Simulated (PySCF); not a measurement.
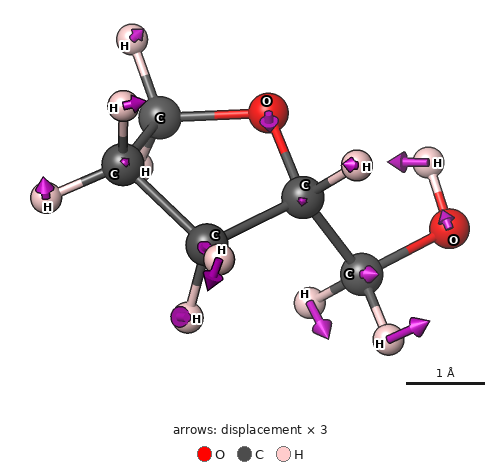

A relaxation of C$_{5}$H$_{10}$O$_{2}$. The starting structure is drawn; purple arrows show the displacements, 3 times their true length. The two geometries are superimposed by the best rigid fit.

A ball-and-stick model, seen from a free direction.

The start comes from GFN2-xTB.

Level of theory: PBE0-D3(BJ)/def2-SVP geometry optimisation, gas phase (PySCF). 

Atoms of which element are displaced furthest, and by how much?

Answer. Hydrogen: up to 0.23 Å, against 0.11 Å for oxygen.

What did the optimiser do to the structure, and how much energy did it gain?

Answer. Over 12 geometry steps the energy falls by 1.16 kcal/mol. The largest force component goes from 0.9 to 0.017 eV/Å. The atom that moves furthest after the best rigid fit is an H atom (0.23 Å). By element the largest moves are H 0.23 Å, O 0.11 Å, C 0.10 Å. Among the contacts that change: C–C 1.535 → 1.517 Å, C–H 1.087 → 1.099 Å, C–H 1.100 → 1.108 Å, C–O 1.402 → 1.394 Å. Bond angles that change, for instance: C–C–C 113.0° → 115.1°.

The PBE0-D3(BJ)/def2-SVP geometry optimisation behind this (17 atoms in its input) took 1.9 min of wall time on one thread (processor not recorded).
